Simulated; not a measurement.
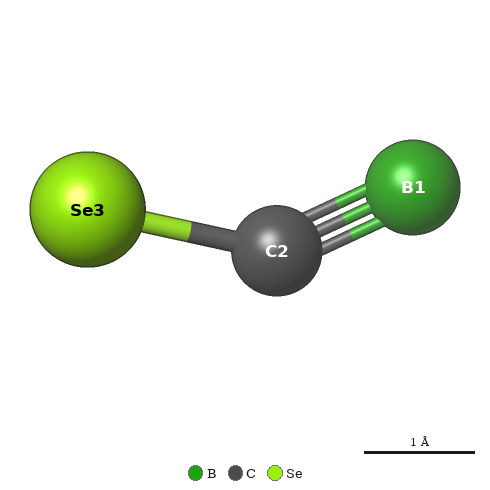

The picture comes from a calculation with the program.

Orthographic view. Distant atoms are faded towards the background colour. State: neutral, doublet. Geometry: atoms displaced at random (about 0.1 Å) from a stationary point of GFN2-xTB.

Give the geometry as a Z-matrix, atoms in numerical order, with these reference atoms: 2 to 1; 3 to 2, 1.

```
B  
C    1   1.376
Se   2   1.807   1   142.7
```

The CCSD(T)/def2-TZVPP run behind this (3 atoms in its input) took 3.1 min on 4 threads (processor not recorded). The program was a development build.
